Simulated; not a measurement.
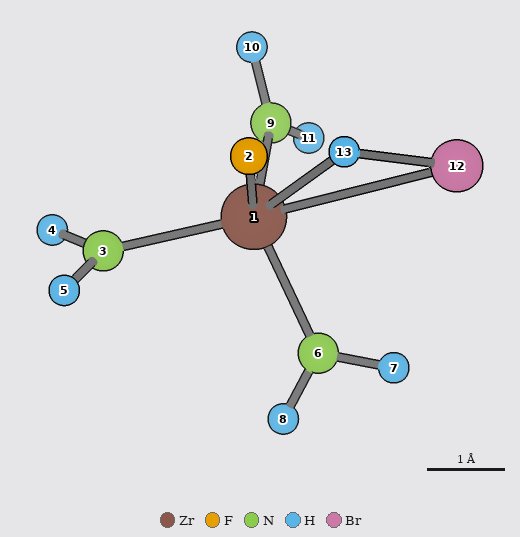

Figure 1. The input geometry (ball-and-stick view, seen at a tilt; atoms are numbered from 1 in the order of the input). Sticks mark near contacts. Bond lengths as drawn: Br–H 1.63 Å, Br–Zr 3.06 Å, F–Zr 2.13 Å, H–N 1.03 Å, H–Zr 2.48 Å and N–Zr 2.03 Å.

# Molecular dynamics of ZrN3H7BrF (part 1 of 4)

ZrN3H7BrF, computed with RKS PBE/def2-SVP.

It belongs to a series of runs on one base structure; here: dynamics from the highest image of the converged band. Figures and captions count atoms from 1; the log counts them from 0 in places.

## The input
```yaml
crystal:
  periodic: [false, false, false]
  atoms:
    - { symbol: Zr, position_ang: [-0.257721, -0.033549, 0.010427] }
    - { symbol: F, position_ang: [-0.029579, -0.038076, 2.128437] }
    - { symbol: "N", position_ang: [1.733603, 0.00122, -0.405726] }
    - { symbol: H, position_ang: [2.257582, -0.63424, -1.017148] }
    - { symbol: H, position_ang: [2.401879, 0.657982, 0.019883] }
    - { symbol: "N", position_ang: [-0.919316, 1.583537, -1.028923] }
    - { symbol: H, position_ang: [-1.846571, 1.99502, -0.861992] }
    - { symbol: H, position_ang: [-0.397611, 2.182968, -1.676792] }
    - { symbol: "N", position_ang: [-0.852398, -1.715622, -0.961567] }
    - { symbol: H, position_ang: [-0.734633, -2.667537, -0.58917] }
    - { symbol: H, position_ang: [-1.433661, -1.776508, -1.805576] }
    - { symbol: Br, position_ang: [-2.784782, 0.310623, 1.709679] }
    - { symbol: H, position_ang: [-1.264293, 0.13418, 2.274769] }
basis:
  gaussian: { orbitals: def2-SVP }
hamiltonian:
  xc: pbe
md:
  timestep: 0.5
  n_steps: 200
  ensemble: nve
  temperature: 300.0
  initial_velocities: maxwell_boltzmann
  seed: 10044
```

Hardware: 4 threads of Arm Neoverse V2, 24 GiB of memory available, shared host.

Launch command:
```bash
dft run input.yaml --threads 4 --pin off --max-ram 5120MiB --backend cpu --events-out ev --progress --plain --runs-dir out
```

## Output
```
Engine: dft, aarch64-unknown-linux-gnu
Functional definition: PBE
  parameter kappa = 0.804
  parameter beta = 0.06672455060314922
  exchange = pbe_x(kappa = kappa, mu = beta*pi^2/3)
  correlation = pbe_c(beta = beta)
1693 factors; their error is unknown
mean field evaluation 1: about -78574.8074 eV, gradient 1.1e2 eV
mean field evaluation 2: about -78364.9743 eV, gradient 2.9e2 eV
mean field evaluation 4: about -78599.1621 eV, gradient 2.8e1 eV
mean field evaluation 8: about -78601.2509 eV, gradient 5.0e-1 eV
mean field evaluation 16: about -78601.1452 eV, gradient 2.6e-3 eV
mean field -78601.14521347 eV, -2888.5388088253 hartree, gradient 4.1e-5 eV, S^2 0.000000; 0 other end points of the search recorded, 0 dependent functions left out
the calculation of the forces begins
reference -78601.14530846 eV, -2888.5388123161 hartree; 42, 42 occupied and 112, 112 virtual orbitals, 1693 factors
md step     0: t =     0.00 fs  T =   300.0 K  F+E_penalty+E_count = -78601.14521347 eV  E_kin = 0.426558 eV  conserved = -78600.71865548 eV  (33 SCF iters)
these checks for a lower state are left out or cut short: starts, cluster_reference, orbital_swaps, neighbouring_geometries, increment
1693 factors; their error is unknown
mean field -78601.14152369 eV, -2888.5386732283 hartree, gradient 1.5e-5 eV, S^2 0.000000; 0 other end points of the search recorded, 0 dependent functions left out
the calculation of the forces begins
reference -78601.14161869 eV, -2888.5386767196 hartree; 42, 42 occupied and 112, 112 virtual orbitals, 1693 factors
md step     1: t =     0.50 fs  T =   297.4 K  F+E_penalty+E_count = -78601.14152369 eV  E_kin = 0.422893 eV  conserved = -78600.71863116 eV  (33 SCF iters)
[... from here on the SCF iterations and repeated set-up lines of each step are left out, up to the last step ...]
md step     2: t =     1.00 fs  T =   290.3 K  F+E_penalty+E_count = -78601.13130232 eV  E_kin = 0.412773 eV  conserved = -78600.71852948 eV  (34 SCF iters)
md step     3: t =     1.50 fs  T =   279.8 K  F+E_penalty+E_count = -78601.11621400 eV  E_kin = 0.397825 eV  conserved = -78600.71838891 eV  (34 SCF iters)
md step     4: t =     2.00 fs  T =   267.4 K  F+E_penalty+E_count = -78601.09852487 eV  E_kin = 0.380266 eV  conserved = -78600.71825919 eV  (33 SCF iters)
md step     5: t =     2.50 fs  T =   254.7 K  F+E_penalty+E_count = -78601.08032205 eV  E_kin = 0.362141 eV  conserved = -78600.71818106 eV  (33 SCF iters)
md step     6: t =     3.00 fs  T =   242.4 K  F+E_penalty+E_count = -78601.06288520 eV  E_kin = 0.344717 eV  conserved = -78600.71816785 eV  (33 SCF iters)
md step     7: t =     3.50 fs  T =   230.9 K  F+E_penalty+E_count = -78601.04647262 eV  E_kin = 0.328270 eV  conserved = -78600.71820274 eV  (34 SCF iters)
md step     8: t =     4.00 fs  T =   219.7 K  F+E_penalty+E_count = -78601.03057515 eV  E_kin = 0.312325 eV  conserved = -78600.71824974 eV  (33 SCF iters)
md step     9: t =     4.50 fs  T =   208.3 K  F+E_penalty+E_count = -78601.01447990 eV  E_kin = 0.296210 eV  conserved = -78600.71826976 eV  (33 SCF iters)
md step    10: t =     5.00 fs  T =   196.7 K  F+E_penalty+E_count = -78600.99788024 eV  E_kin = 0.279642 eV  conserved = -78600.71823817 eV  (34 SCF iters)
md step    11: t =     5.50 fs  T =   185.1 K  F+E_penalty+E_count = -78600.98127347 eV  E_kin = 0.263120 eV  conserved = -78600.71815310 eV  (33 SCF iters)
md step    12: t =     6.00 fs  T =   174.4 K  F+E_penalty+E_count = -78600.96599282 eV  E_kin = 0.247956 eV  conserved = -78600.71803699 eV  (33 SCF iters)
md step    13: t =     6.50 fs  T =   165.9 K  F+E_penalty+E_count = -78600.95384555 eV  E_kin = 0.235914 eV  conserved = -78600.71793177 eV  (34 SCF iters)
md step    14: t =     7.00 fs  T =   160.8 K  F+E_penalty+E_count = -78600.94645936 eV  E_kin = 0.228577 eV  conserved = -78600.71788228 eV  (33 SCF iters)
md step    15: t =     7.50 fs  T =   159.4 K  F+E_penalty+E_count = -78600.94458219 eV  E_kin = 0.226665 eV  conserved = -78600.71791751 eV  (33 SCF iters)
md step    16: t =     8.00 fs  T =   161.5 K  F+E_penalty+E_count = -78600.94763651 eV  E_kin = 0.229602 eV  conserved = -78600.71803499 eV  (34 SCF iters)
md step    17: t =     8.50 fs  T =   165.7 K  F+E_penalty+E_count = -78600.95376511 eV  E_kin = 0.235567 eV  conserved = -78600.71819765 eV  (34 SCF iters)
md step    18: t =     9.00 fs  T =   170.2 K  F+E_penalty+E_count = -78600.96039969 eV  E_kin = 0.242049 eV  conserved = -78600.71835021 eV  (34 SCF iters)
md step    19: t =     9.50 fs  T =   173.5 K  F+E_penalty+E_count = -78600.96512018 eV  E_kin = 0.246678 eV  conserved = -78600.71844265 eV  (35 SCF iters)
md step    20: t =    10.00 fs  T =   174.4 K  F+E_penalty+E_count = -78600.96643092 eV  E_kin = 0.247978 eV  conserved = -78600.71845317 eV  (34 SCF iters)
md step    21: t =    10.50 fs  T =   172.8 K  F+E_penalty+E_count = -78600.96411059 eV  E_kin = 0.245716 eV  conserved = -78600.71839450 eV  (34 SCF iters)
md step    22: t =    11.00 fs  T =   169.3 K  F+E_penalty+E_count = -78600.95901393 eV  E_kin = 0.240706 eV  conserved = -78600.71830752 eV  (34 SCF iters)
md step    23: t =    11.50 fs  T =   164.7 K  F+E_penalty+E_count = -78600.95245285 eV  E_kin = 0.234214 eV  conserved = -78600.71823844 eV  (34 SCF iters)
md step    24: t =    12.00 fs  T =   159.8 K  F+E_penalty+E_count = -78600.94548566 eV  E_kin = 0.227269 eV  conserved = -78600.71821670 eV  (34 SCF iters)
md step    25: t =    12.50 fs  T =   154.9 K  F+E_penalty+E_count = -78600.93845111 eV  E_kin = 0.220206 eV  conserved = -78600.71824527 eV  (34 SCF iters)
md step    26: t =    13.00 fs  T =   149.5 K  F+E_penalty+E_count = -78600.93092204 eV  E_kin = 0.212621 eV  conserved = -78600.71830071 eV  (34 SCF iters)
md step    27: t =    13.50 fs  T =   143.3 K  F+E_penalty+E_count = -78600.92205057 eV  E_kin = 0.203702 eV  conserved = -78600.71834899 eV  (34 SCF iters)
md step    28: t =    14.00 fs  T =   135.6 K  F+E_penalty+E_count = -78600.91109961 eV  E_kin = 0.192741 eV  conserved = -78600.71835846 eV  (34 SCF iters)
md step    29: t =    14.50 fs  T =   126.3 K  F+E_penalty+E_count = -78600.89793794 eV  E_kin = 0.179626 eV  conserved = -78600.71831160 eV  (34 SCF iters)
md step    30: t =    15.00 fs  T =   116.1 K  F+E_penalty+E_count = -78600.88331616 eV  E_kin = 0.165106 eV  conserved = -78600.71821003 eV  (34 SCF iters)
md step    31: t =    15.50 fs  T =   106.0 K  F+E_penalty+E_count = -78600.86883044 eV  E_kin = 0.150752 eV  conserved = -78600.71807850 eV  (34 SCF iters)
md step    32: t =    16.00 fs  T =    97.5 K  F+E_penalty+E_count = -78600.85654783 eV  E_kin = 0.138593 eV  conserved = -78600.71795471 eV  (34 SCF iters)
md step    33: t =    16.50 fs  T =    91.8 K  F+E_penalty+E_count = -78600.84840005 eV  E_kin = 0.130520 eV  conserved = -78600.71788034 eV  (34 SCF iters)
md step    34: t =    17.00 fs  T =    89.8 K  F+E_penalty+E_count = -78600.84553976 eV  E_kin = 0.127658 eV  conserved = -78600.71788163 eV  (34 SCF iters)
md step    35: t =    17.50 fs  T =    91.4 K  F+E_penalty+E_count = -78600.84794191 eV  E_kin = 0.129987 eV  conserved = -78600.71795528 eV  (33 SCF iters)
md step    36: t =    18.00 fs  T =    95.9 K  F+E_penalty+E_count = -78600.85446165 eV  E_kin = 0.136394 eV  conserved = -78600.71806779 eV  (34 SCF iters)
md step    37: t =    18.50 fs  T =   102.1 K  F+E_penalty+E_count = -78600.86335693 eV  E_kin = 0.145187 eV  conserved = -78600.71817016 eV  (33 SCF iters)
md step    38: t =    19.00 fs  T =   108.9 K  F+E_penalty+E_count = -78600.87304262 eV  E_kin = 0.154821 eV  conserved = -78600.71822211 eV  (34 SCF iters)
md step    39: t =    19.50 fs  T =   115.7 K  F+E_penalty+E_count = -78600.88270953 eV  E_kin = 0.164498 eV  conserved = -78600.71821169 eV  (34 SCF iters)
md step    40: t =    20.00 fs  T =   122.6 K  F+E_penalty+E_count = -78600.89250889 eV  E_kin = 0.174349 eV  conserved = -78600.71816002 eV  (34 SCF iters)
md step    41: t =    20.50 fs  T =   130.2 K  F+E_penalty+E_count = -78600.90322789 eV  E_kin = 0.185119 eV  conserved = -78600.71810932 eV  (33 SCF iters)
md step    42: t =    21.00 fs  T =   138.9 K  F+E_penalty+E_count = -78600.91564099 eV  E_kin = 0.197541 eV  conserved = -78600.71810030 eV  (34 SCF iters)
md step    43: t =    21.50 fs  T =   148.9 K  F+E_penalty+E_count = -78600.92987856 eV  E_kin = 0.211726 eV  conserved = -78600.71815261 eV  (35 SCF iters)
md step    44: t =    22.00 fs  T =   159.6 K  F+E_penalty+E_count = -78600.94512241 eV  E_kin = 0.226866 eV  conserved = -78600.71825660 eV  (35 SCF iters)
md step    45: t =    22.50 fs  T =   169.8 K  F+E_penalty+E_count = -78600.95975383 eV  E_kin = 0.241375 eV  conserved = -78600.71837900 eV  (34 SCF iters)
md step    46: t =    23.00 fs  T =   178.2 K  F+E_penalty+E_count = -78600.97185820 eV  E_kin = 0.253378 eV  conserved = -78600.71848013 eV  (34 SCF iters)
md step    47: t =    23.50 fs  T =   183.8 K  F+E_penalty+E_count = -78600.97984629 eV  E_kin = 0.261317 eV  conserved = -78600.71852886 eV  (34 SCF iters)
md step    48: t =    24.00 fs  T =   186.0 K  F+E_penalty+E_count = -78600.98295462 eV  E_kin = 0.264444 eV  conserved = -78600.71851057 eV  (35 SCF iters)
md step    49: t =    24.50 fs  T =   185.0 K  F+E_penalty+E_count = -78600.98147334 eV  E_kin = 0.263040 eV  conserved = -78600.71843311 eV  (35 SCF iters)
md step    50: t =    25.00 fs  T =   181.7 K  F+E_penalty+E_count = -78600.97663164 eV  E_kin = 0.258310 eV  conserved = -78600.71832154 eV  (35 SCF iters)
md step    51: t =    25.50 fs  T =   177.2 K  F+E_penalty+E_count = -78600.97018274 eV  E_kin = 0.251968 eV  conserved = -78600.71821493 eV  (34 SCF iters)
md step    52: t =    26.00 fs  T =   172.8 K  F+E_penalty+E_count = -78600.96379547 eV  E_kin = 0.245645 eV  conserved = -78600.71815066 eV  (33 SCF iters)
md step    53: t =    26.50 fs  T =   169.0 K  F+E_penalty+E_count = -78600.95847440 eV  E_kin = 0.240325 eV  conserved = -78600.71814905 eV  (33 SCF iters)
md step    54: t =    27.00 fs  T =   166.0 K  F+E_penalty+E_count = -78600.95425285 eV  E_kin = 0.236051 eV  conserved = -78600.71820156 eV  (34 SCF iters)
md step    55: t =    27.50 fs  T =   163.2 K  F+E_penalty+E_count = -78600.95033027 eV  E_kin = 0.232057 eV  conserved = -78600.71827291 eV  (34 SCF iters)
md step    56: t =    28.00 fs  T =   159.9 K  F+E_penalty+E_count = -78600.94562118 eV  E_kin = 0.227304 eV  conserved = -78600.71831681 eV  (33 SCF iters)
md step    57: t =    28.50 fs  T =   155.5 K  F+E_penalty+E_count = -78600.93946568 eV  E_kin = 0.221165 eV  conserved = -78600.71830093 eV  (35 SCF iters)
md step    58: t =    29.00 fs  T =   150.4 K  F+E_penalty+E_count = -78600.93213237 eV  E_kin = 0.213910 eV  conserved = -78600.71822284 eV  (34 SCF iters)
md step    59: t =    29.50 fs  T =   145.4 K  F+E_penalty+E_count = -78600.92484442 eV  E_kin = 0.206730 eV  conserved = -78600.71811473 eV  (33 SCF iters)
md step    60: t =    30.00 fs  T =   141.6 K  F+E_penalty+E_count = -78600.91929019 eV  E_kin = 0.201265 eV  conserved = -78600.71802489 eV  (32 SCF iters)
md step    61: t =    30.50 fs  T =   139.9 K  F+E_penalty+E_count = -78600.91687514 eV  E_kin = 0.198881 eV  conserved = -78600.71799415 eV  (33 SCF iters)
md step    62: t =    31.00 fs  T =   140.7 K  F+E_penalty+E_count = -78600.91809425 eV  E_kin = 0.200060 eV  conserved = -78600.71803444 eV  (33 SCF iters)
md step    63: t =    31.50 fs  T =   143.6 K  F+E_penalty+E_count = -78600.92233213 eV  E_kin = 0.204205 eV  conserved = -78600.71812762 eV  (33 SCF iters)
md step    64: t =    32.00 fs  T =   147.6 K  F+E_penalty+E_count = -78600.92813473 eV  E_kin = 0.209898 eV  conserved = -78600.71823715 eV  (33 SCF iters)
md step    65: t =    32.50 fs  T =   151.5 K  F+E_penalty+E_count = -78600.93377010 eV  E_kin = 0.215444 eV  conserved = -78600.71832653 eV  (33 SCF iters)
md step    66: t =    33.00 fs  T =   154.3 K  F+E_penalty+E_count = -78600.93780240 eV  E_kin = 0.219431 eV  conserved = -78600.71837179 eV  (33 SCF iters)
md step    67: t =    33.50 fs  T =   155.5 K  F+E_penalty+E_count = -78600.93947546 eV  E_kin = 0.221109 eV  conserved = -78600.71836689 eV  (33 SCF iters)
md step    68: t =    34.00 fs  T =   155.1 K  F+E_penalty+E_count = -78600.93882024 eV  E_kin = 0.220498 eV  conserved = -78600.71832187 eV  (34 SCF iters)
md step    69: t =    34.50 fs  T =   153.5 K  F+E_penalty+E_count = -78600.93649868 eV  E_kin = 0.218239 eV  conserved = -78600.71825939 eV  (33 SCF iters)
md step    70: t =    35.00 fs  T =   151.4 K  F+E_penalty+E_count = -78600.93344677 eV  E_kin = 0.215239 eV  conserved = -78600.71820802 eV  (34 SCF iters)
md step    71: t =    35.50 fs  T =   149.3 K  F+E_penalty+E_count = -78600.93042801 eV  E_kin = 0.212236 eV  conserved = -78600.71819220 eV  (33 SCF iters)
md step    72: t =    36.00 fs  T =   147.3 K  F+E_penalty+E_count = -78600.92765907 eV  E_kin = 0.209438 eV  conserved = -78600.71822062 eV  (34 SCF iters)
md step    73: t =    36.50 fs  T =   145.2 K  F+E_penalty+E_count = -78600.92468578 eV  E_kin = 0.206407 eV  conserved = -78600.71827864 eV  (33 SCF iters)
md step    74: t =    37.00 fs  T =   142.3 K  F+E_penalty+E_count = -78600.92061538 eV  E_kin = 0.202283 eV  conserved = -78600.71833216 eV  (33 SCF iters)
md step    75: t =    37.50 fs  T =   138.1 K  F+E_penalty+E_count = -78600.91464167 eV  E_kin = 0.196298 eV  conserved = -78600.71834360 eV  (34 SCF iters)
md step    76: t =    38.00 fs  T =   132.5 K  F+E_penalty+E_count = -78600.90661940 eV  E_kin = 0.188328 eV  conserved = -78600.71829149 eV  (34 SCF iters)
md step    77: t =    38.50 fs  T =   126.0 K  F+E_penalty+E_count = -78600.89737791 eV  E_kin = 0.179192 eV  conserved = -78600.71818596 eV  (34 SCF iters)
md step    78: t =    39.00 fs  T =   119.9 K  F+E_penalty+E_count = -78600.88856382 eV  E_kin = 0.170499 eV  conserved = -78600.71806486 eV  (34 SCF iters)
md step    79: t =    39.50 fs  T =   115.4 K  F+E_penalty+E_count = -78600.88205699 eV  E_kin = 0.164082 eV  conserved = -78600.71797528 eV  (34 SCF iters)
md step    80: t =    40.00 fs  T =   113.4 K  F+E_penalty+E_count = -78600.87924013 eV  E_kin = 0.161288 eV  conserved = -78600.71795240 eV  (33 SCF iters)
md step    81: t =    40.50 fs  T =   114.3 K  F+E_penalty+E_count = -78600.88047437 eV  E_kin = 0.162474 eV  conserved = -78600.71800029 eV  (35 SCF iters)
md step    82: t =    41.00 fs  T =   117.4 K  F+E_penalty+E_count = -78600.88502875 eV  E_kin = 0.166934 eV  conserved = -78600.71809466 eV  (34 SCF iters)
md step    83: t =    41.50 fs  T =   121.8 K  F+E_penalty+E_count = -78600.89144716 eV  E_kin = 0.173250 eV  conserved = -78600.71819717 eV  (34 SCF iters)
md step    84: t =    42.00 fs  T =   126.5 K  F+E_penalty+E_count = -78600.89814159 eV  E_kin = 0.179868 eV  conserved = -78600.71827330 eV  (34 SCF iters)
md step    85: t =    42.50 fs  T =   130.6 K  F+E_penalty+E_count = -78600.90394264 eV  E_kin = 0.185640 eV  conserved = -78600.71830248 eV  (34 SCF iters)
md step    86: t =    43.00 fs  T =   133.7 K  F+E_penalty+E_count = -78600.90842147 eV  E_kin = 0.190138 eV  conserved = -78600.71828360 eV  (34 SCF iters)
md step    87: t =    43.50 fs  T =   136.2 K  F+E_penalty+E_count = -78600.91190661 eV  E_kin = 0.193674 eV  conserved = -78600.71823284 eV  (33 SCF iters)
md step    88: t =    44.00 fs  T =   138.6 K  F+E_penalty+E_count = -78600.91522098 eV  E_kin = 0.197043 eV  conserved = -78600.71817776 eV  (34 SCF iters)
md step    89: t =    44.50 fs  T =   141.4 K  F+E_penalty+E_count = -78600.91923202 eV  E_kin = 0.201081 eV  conserved = -78600.71815088 eV  (34 SCF iters)
md step    90: t =    45.00 fs  T =   145.0 K  F+E_penalty+E_count = -78600.92435248 eV  E_kin = 0.206178 eV  conserved = -78600.71817424 eV  (34 SCF iters)
md step    91: t =    45.50 fs  T =   149.1 K  F+E_penalty+E_count = -78600.93019224 eV  E_kin = 0.211942 eV  conserved = -78600.71825009 eV  (34 SCF iters)
md step    92: t =    46.00 fs  T =   152.7 K  F+E_penalty+E_count = -78600.93552887 eV  E_kin = 0.217173 eV  conserved = -78600.71835567 eV  (34 SCF iters)
md step    93: t =    46.50 fs  T =   154.9 K  F+E_penalty+E_count = -78600.93867077 eV  E_kin = 0.220221 eV  conserved = -78600.71844952 eV  (34 SCF iters)
md step    94: t =    47.00 fs  T =   154.5 K  F+E_penalty+E_count = -78600.93810666 eV  E_kin = 0.219618 eV  conserved = -78600.71848889 eV  (34 SCF iters)
md step    95: t =    47.50 fs  T =   151.0 K  F+E_penalty+E_count = -78600.93317040 eV  E_kin = 0.214720 eV  conserved = -78600.71845022 eV  (34 SCF iters)
md step    96: t =    48.00 fs  T =   144.9 K  F+E_penalty+E_count = -78600.92440563 eV  E_kin = 0.206063 eV  conserved = -78600.71834287 eV  (34 SCF iters)
md step    97: t =    48.50 fs  T =   137.3 K  F+E_penalty+E_count = -78600.91343046 eV  E_kin = 0.195225 eV  conserved = -78600.71820530 eV  (33 SCF iters)
md step    98: t =    49.00 fs  T =   129.6 K  F+E_penalty+E_count = -78600.90234927 eV  E_kin = 0.184262 eV  conserved = -78600.71808738 eV  (34 SCF iters)
md step    99: t =    49.50 fs  T =   123.1 K  F+E_penalty+E_count = -78600.89298785 eV  E_kin = 0.174962 eV  conserved = -78600.71802597 eV  (33 SCF iters)
md step   100: t =    50.00 fs  T =   118.4 K  F+E_penalty+E_count = -78600.88632182 eV  E_kin = 0.168293 eV  conserved = -78600.71802852 eV  (34 SCF iters)
md step   101: t =    50.50 fs  T =   115.5 K  F+E_penalty+E_count = -78600.88234826 eV  E_kin = 0.164274 eV  conserved = -78600.71807398 eV  (34 SCF iters)
md step   102: t =    51.00 fs  T =   114.1 K  F+E_penalty+E_count = -78600.88039697 eV  E_kin = 0.162270 eV  conserved = -78600.71812715 eV  (34 SCF iters)
md step   103: t =    51.50 fs  T =   113.6 K  F+E_penalty+E_count = -78600.87966342 eV  E_kin = 0.161506 eV  conserved = -78600.71815749 eV  (34 SCF iters)
md step   104: t =    52.00 fs  T =   113.6 K  F+E_penalty+E_count = -78600.87968267 eV  E_kin = 0.161532 eV  conserved = -78600.71815071 eV  (34 SCF iters)
```
